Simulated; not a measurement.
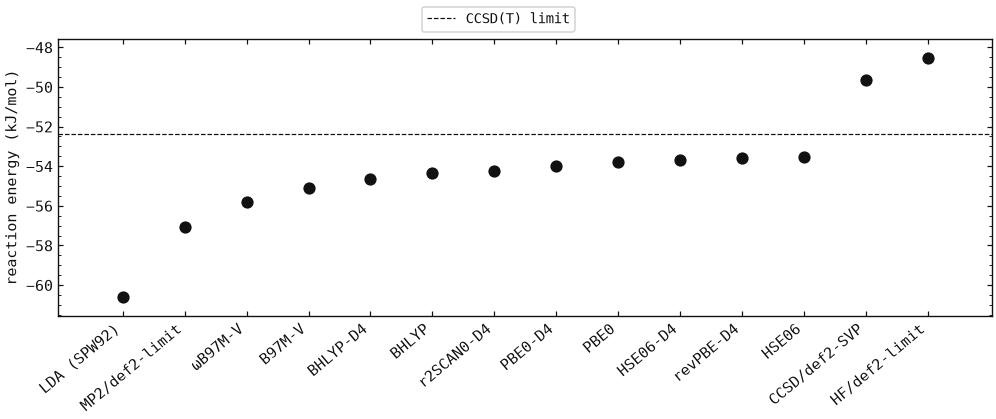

Electronic reaction energy of CH₄OSn ([CH3][Sn][OH]) [singlet] + C₂H₈InNO (C[O][In]([CH3])[NH2]) → CH₄O₂Sn (C[O][Sn][OH]) [singlet] + C₂H₈InN ([CH3][In]([CH3])[NH2]) (SMILES in brackets) at several levels (functionals in def2-TZVPP unless a basis is named), isolated molecules at PBE0-D4 triple-zeta geometries, minima by their frequencies, no zero-point or thermal terms. The line is frozen-core CCSD(T) at the basis limit (MP2 extrapolated from triple and quadruple zeta, plus CCSD(T) less MP2 in a smaller set). No dispersion term is added to BHLYP, PBE0 and HSE06. The distance of CCSD/def2-SVP to the limit includes basis error. Core potentials past Kr.

Q: Which level comes closest to the line (CCSD(T) limit), and which misses most?

A: Closest HSE06 (−53.5 kJ/mol) and revPBE-D4 (−53.6 kJ/mol), against −52.3 kJ/mol; farthest LDA (SPW92) (−60.6 kJ/mol).

Q: What range do the values span, the line included?

A: From −60.6 kJ/mol (LDA (SPW92)) to −48.5 kJ/mol (HF/def2-limit).

Known limits of this run: outer-core shells are correlated without core-valence functions, which makes the correlated values less sure; spin-orbit coupling is left out, and with In and Sn it can shift these values; one conformer of each flexible molecule.
